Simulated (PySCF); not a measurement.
**CH₇F₂Ge₂N: electronic excitations at several levels of theory**

Aim: compute the electronic excitations of CH₇F₂Ge₂N (`F[CH](F)[GeH2][NH][GeH3]`) at several levels, and see how far they spread and what each costs.

Computed with PySCF 2.14.0, with density-fitted response routines of our own, on a single molecule in the gas phase. Atoms are numbered from 0 throughout.

### Step 1. The molecule as given

13 atoms, charge 0, multiplicity 1; geometry from: GFN2-xTB.

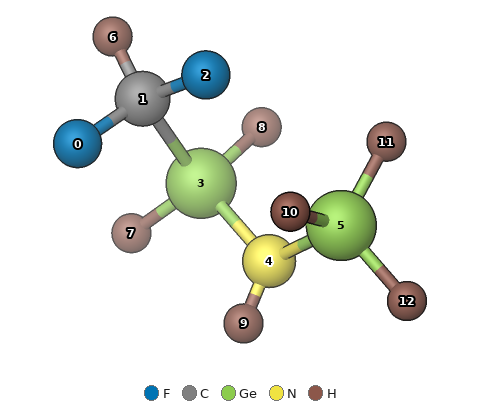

The starting geometry (fluorine blue, carbon grey, germanium green, nitrogen yellow, hydrogen brown), atoms numbered.

### Step 2. Geometry optimisation at PBE0-D3(BJ)/def2-SVP

Job settings and geometry (Å):

```
{"job": {"xc": "PBE0", "basis": "def2-SVP", "d3": "d3bj", "grid": 1, "kind": "geom"}, "charge": 0, "multiplicity": 1}
F      2.032117     1.468424     0.284107
C      1.600551     0.330475     0.893351
F      0.538902     0.695573     1.674286
Ge     0.918937    -0.954067    -0.507972
N     -0.645276    -0.309928    -1.129467
Ge    -1.939013     0.384616    -0.021871
H      2.398753    -0.004420     1.566588
H      1.907549    -1.083701    -1.630539
H      0.658389    -2.258168     0.193590
H     -0.610597     0.123978    -2.040327
H     -1.648776     1.790900     0.399526
H     -2.020437    -0.538725     1.143284
H     -3.195490     0.355529    -0.842283
```

What it wrote:

```text
step   0  E = -4449.18361053  max force = 0.015014
step   1  E = -4449.18822646  max force = 0.002840
step   2  E = -4449.18845707  max force = 0.001507
step   3  E = -4449.18847405  max force = 0.001243
step   4  E = -4449.18854623  max force = 0.000827
step   5  E = -4449.18860834  max force = 0.000507
step   6  E = -4449.18867536  max force = 0.000509
step   7  E = -4449.18872732  max force = 0.000611
step   8  E = -4449.18875192  max force = 0.000748
step   9  E = -4449.18875989  max force = 0.000740
step  10  E = -4449.18877408  max force = 0.000530
step  11  E = -4449.18877710  max force = 0.000561
step  12  E = -4449.18877890  max force = 0.000285
optimisation converged
```

Wall time 2.4 min (1 thread, shared host).

Relaxation path:

```csv
step,energy from step 0 (eV),largest force component (eV/Å)
0,0.0000,0.7721
1,-0.1256,0.1460
2,-0.1319,0.0775
3,-0.1323,0.0639
4,-0.1343,0.0425
5,-0.1360,0.0261
6,-0.1378,0.0262
7,-0.1392,0.0314
8,-0.1399,0.0385
9,-0.1401,0.0381
10,-0.1405,0.0273
11,-0.1406,0.0288
12,-0.1406,0.0147
```

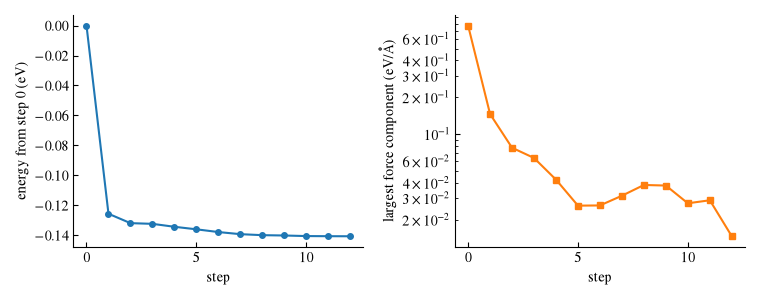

Energy and largest force along the relaxation.

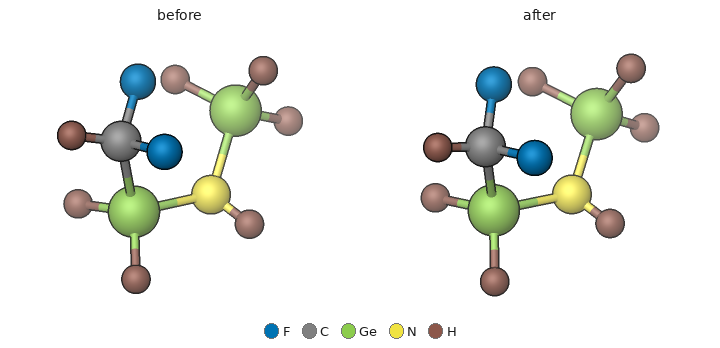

The geometry before (left) and after (right).

Distances of close pairs at the start and the end, largest changes first:

```csv
bond,before (Å),after (Å),change (Å)
Ge5–H11,1.489,1.537,+0.048
Ge5–H10,1.496,1.543,+0.046
Ge5–H12,1.501,1.542,+0.041
Ge3–H7,1.501,1.538,+0.036
Ge3–H8,1.504,1.539,+0.036
C1–Ge3,2.019,1.995,-0.025
Ge3–N4,1.802,1.824,+0.021
C1–H6,1.097,1.106,+0.009
```

The next job starts from the end point, and lists it.

```csv
at the end point,value
point group (found at 0.08 Å tolerance),C1
"rotational constants (GHz, main isotopes)","2.106, 0.853, 0.691"
dipole moment (D),1.40
```

### Step 3. Ultraviolet spectrum: CAM-B3LYP/def2-SVPD

Job settings and geometry (Å):

```
{"job": {"kind": "uv", "xc": "CAM-B3LYP", "basis": "def2-SVPD", "ip": true}, "charge": 0, "multiplicity": 1}
F      1.998741     1.578955     0.123998
C      1.714487     0.445935     0.813895
F      0.758912     0.751440     1.738250
Ge     0.943480    -0.911077    -0.428315
N     -0.634821    -0.270941    -1.079975
Ge    -2.065941     0.259899    -0.047548
H      2.624733     0.142144     1.362957
H      1.908589    -1.136923    -1.604096
H      0.693318    -2.195120     0.382617
H     -0.555034     0.198074    -1.977598
H     -1.974340     1.736692     0.388695
H     -2.065830    -0.657955     1.184904
H     -3.350984     0.060374    -0.875816
```

With the program's defaults for keys left out, this is: TDDFT CAM-B3LYP/def2-SVPD, vertical, gas phase, core orbitals frozen in the response.

What it wrote:

```text
coarse grid: 53040 points
cycle   1  E = -4450.0444937004  dE = -7.778e-01  |g| = 9.176e-01  |ddm| = 4.250e+00
cycle   2  E = -4449.9674328806  dE =  7.706e-02  |g| = 1.158e+00  |ddm| = 1.912e+00
cycle   3  E = -4450.1789552793  dE = -2.115e-01  |g| = 9.443e-02  |ddm| = 1.016e+00
cycle   4  E = -4450.1803249878  dE = -1.370e-03  |g| = 4.019e-02  |ddm| = 1.496e-01
cycle   5  E = -4450.1805936367  dE = -2.686e-04  |g| = 8.241e-03  |ddm| = 4.236e-02
cycle   6  E = -4450.1806047311  dE = -1.109e-05  |g| = 4.119e-03  |ddm| = 1.616e-02
cycle   7  E = -4450.1806078313  dE = -3.100e-06  |g| = 3.285e-04  |ddm| = 3.970e-03
final grid: 109088 points
cycle   8  E = -4450.1805560510  dE = -8.838e-08  |g| = 2.317e-04  |ddm| = 3.442e-03
cycle   9  E = -4450.1805560549  dE = -3.946e-09  |g| = 2.312e-04  |ddm| = 6.654e-04
cycle  10  E = -4450.1805560638  dE = -8.886e-09  |g| = 3.418e-05  |ddm| = 2.451e-04
cycle  11  E = -4450.1805560641  dE = -2.674e-10  |g| = 1.535e-05  |ddm| = 6.563e-05
converged SCF energy = -4450.1805560641

Static polarisability (au): isotropic 82.499, principal 74.611 79.699 93.186

Singlet excitations
state   eV       nm        f      main configurations
  1   5.8711    211.2   0.01013   H->L 0.92
  2   6.7939    182.5   0.02609   H->L+1 0.85
  3   7.2241    171.6   0.01432   H->L+2 0.67, H->L+4 0.17
  4   7.3146    169.5   0.01045   H->L+4 0.62, H->L+2 0.18
  5   7.4383    166.7   0.02079   H->L+3 0.42, H->L+5 0.32, H-1->L 0.10
  6   7.4895    165.5   0.04733   H->L+3 0.37, H->L+5 0.29, H-1->L 0.16
  7   7.8943    157.1   0.00851   H->L+7 0.46, H->L+6 0.34
  8   7.9530    155.9   0.00109   H-1->L 0.29, H->L+8 0.28, H->L+5 0.14
  9   8.0610    153.8   0.02516   H->L+6 0.37, H->L+7 0.20, H->L+8 0.17
 10   8.1497    152.1   0.02163   H->L+8 0.31, H-1->L 0.26, H->L+5 0.09

Triplet excitations (Tamm-Dancoff, eV): 5.4520 6.5441 6.8937 7.0014
Vertical ionisation energy (delta-SCF) = 9.1969 eV
```

Wall time 1.9 min (1 thread, shared host).

The orbitals next to the gap, with their largest atomic shares:

```csv
orbital,eV,atoms
HOMO−3,-11.14,"Ge3 28 %, H7 18 %, H8 16 %"
HOMO−2,-10.78,"Ge5 33 %, H12 21 %, H11 16 %"
HOMO−1,-10.25,"C1 19 %, Ge3 16 %, F2 14 %"
HOMO,-8.56,"N4 51 %, Ge5 10 %, C1 9 %"
LUMO,0.65,"Ge5 23 %, Ge3 23 %, H9 11 %"
LUMO+1,1.03,"Ge3 24 %, Ge5 23 %, H7 9 %"
LUMO+2,1.36,"Ge5 28 %, Ge3 24 %, H12 7 %"
```

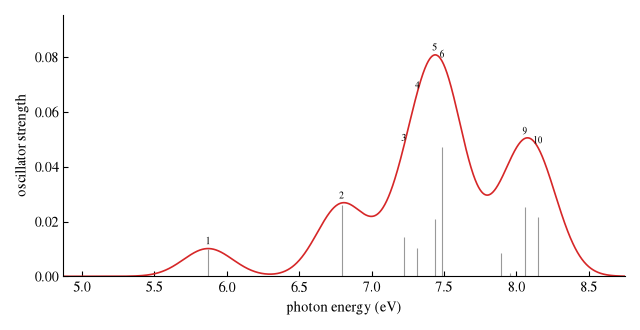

Absorption spectrum from the 10 singlet states computed; above the last one it falls off for lack of states. Lines are broadened to a width of 0.40 eV (Gaussian).

Further results of this job:

```csv
property,computed
dipole moment (D),1.56
polarisability (Å³),12.23
HOMO–LUMO gap (eV),9.20
−ε(HOMO) (eV),8.56
```

### Step 4. Excited states and response: wB97X-D/def2-SVPD

Settings changed since step 3:

```diff
@@ -1,2 +1,2 @@
-{"job": {"kind": "uv", "xc": "CAM-B3LYP", "basis": "def2-SVPD", "ip": true}, "charge": 0, "multiplicity": 1}
+{"job": {"kind": "uv", "xc": "wB97X-D", "basis": "def2-SVPD", "ip": true}, "charge": 0, "multiplicity": 1}
 F      1.998741     1.578955     0.123998
```

Level: TDDFT wB97X-D/def2-SVPD, vertical, gas phase, core orbitals frozen in the response.

What it wrote:

```text
coarse grid: 53040 points
cycle   1  E = -4449.9331356556  dE = -8.100e-01  |g| = 9.013e-01  |ddm| = 4.207e+00
cycle   2  E = -4449.8969354188  dE =  3.620e-02  |g| = 1.055e+00  |ddm| = 1.819e+00
cycle   3  E = -4450.0726534724  dE = -1.757e-01  |g| = 6.702e-02  |ddm| = 8.944e-01
cycle   4  E = -4450.0733901164  dE = -7.366e-04  |g| = 3.679e-02  |ddm| = 1.483e-01
cycle   5  E = -4450.0736120094  dE = -2.219e-04  |g| = 5.867e-03  |ddm| = 4.846e-02
cycle   6  E = -4450.0736204202  dE = -8.411e-06  |g| = 2.939e-03  |ddm| = 2.256e-02
final grid: 109088 points
cycle   7  E = -4450.0729993367  dE = -7.885e-07  |g| = 3.589e-03  |ddm| = 1.048e-02
cycle   8  E = -4450.0729983946  dE =  9.420e-07  |g| = 4.245e-03  |ddm| = 7.662e-03
cycle   9  E = -4450.0730017472  dE = -3.353e-06  |g| = 1.787e-04  |ddm| = 3.776e-03
cycle  10  E = -4450.0730017545  dE = -7.234e-09  |g| = 6.275e-05  |ddm| = 3.897e-04
cycle  11  E = -4450.0730017559  dE = -1.453e-09  |g| = 2.546e-05  |ddm| = 2.790e-04
cycle  12  E = -4450.0730017561  dE = -1.783e-10  |g| = 4.990e-06  |ddm| = 7.575e-05
converged SCF energy = -4450.0730017561

Static polarisability (au): isotropic 82.196, principal 74.373 79.441 92.773

Singlet excitations
state   eV       nm        f      main configurations
  1   5.9959    206.8   0.01199   H->L 0.92
  2   6.9850    177.5   0.02623   H->L+1 0.82
  3   7.3859    167.9   0.01683   H->L+4 0.60, H->L+2 0.18
  4   7.4809    165.7   0.00925   H->L+2 0.60, H->L+4 0.15
  5   7.5921    163.3   0.00911   H->L+5 0.43, H-1->L 0.24, H->L+3 0.15
  6   7.6568    161.9   0.05849   H->L+3 0.59, H->L+4 0.13, H->L+5 0.08
  7   8.0722    153.6   0.00341   H->L+7 0.53, H->L+6 0.27
  8   8.1359    152.4   0.01041   H->L+8 0.27, H-1->L 0.23, H->L+5 0.14
  9   8.2771    149.8   0.01928   H->L+6 0.26, H->L+8 0.26, H->L+5 0.09
 10   8.3545    148.4   0.03331   H->L+8 0.21, H->L+6 0.14, H-1->L+1 0.12

Triplet excitations (Tamm-Dancoff, eV): 5.6389 6.7848 7.0910 7.2002
Vertical ionisation energy (delta-SCF) = 9.1561 eV
```

It took 1.8 min on 1 thread, shared host.

In short: HOMO -9.04 eV, LUMO 1.52 eV; lowest singlet 6.00 eV.

(Part 1 of 2 ends here.)
